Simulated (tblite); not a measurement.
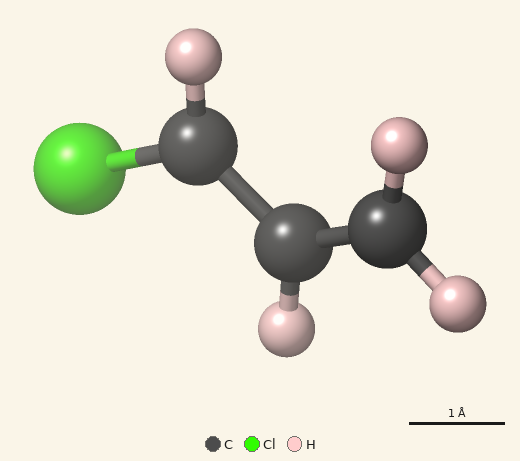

Starting structure of C3H4Cl (multiplicity 2). Style: ball-and-stick. Shown at a tilt.

All numbers below come from GFN2-xTB geometry optimisation, gas phase in tblite 0.8.0.

```xyz
8

C    -1.2619   -0.0158    0.2572
C    -0.1287    0.2188   -0.4022
C     1.1625   -0.1775    0.1226
Cl    2.5861    0.1493   -0.7635
H    -2.2187    0.2989   -0.1634
H    -1.3069   -0.5108    1.2200
H    -0.1459    0.7198   -1.3607
H     1.3227   -0.6733    1.0654
```

**Where does the relaxation end?**

The energy falls by 0.113 eV in 21 geometry steps. H8 moves most after the best rigid fit: 0.061 Å. Largest moves by element: H 0.061 Å, C 0.037 Å, Cl 0.011 Å. Among the contacts that change: C2–C3 1.449 → 1.380 Å, C1–C2 1.332 → 1.365 Å, C1–H5 1.092 → 1.074 Å, C3–Cl4 1.708 → 1.700 Å. Bond angles that change, for instance: C2–C1–H6 123.8° → 121.2°, C2–C3–H8 125.1° → 122.8°. Cost: 0.05 s on 1 thread of Arm Neoverse V2, on a shared host.

Final geometry:

```xyz
8

C    -1.2682   -0.0173    0.2653
C    -0.0945    0.2122   -0.3923
C     1.1407   -0.1595    0.0982
Cl    2.5777    0.1461   -0.7565
H    -2.2094    0.2879   -0.1515
H    -1.2838   -0.5111    1.2207
H    -0.1201    0.7121   -1.3517
H     1.2668   -0.6610    1.0433
```

After the run, drawn alike:

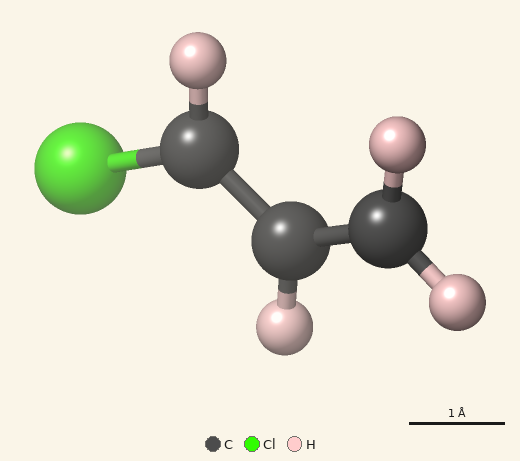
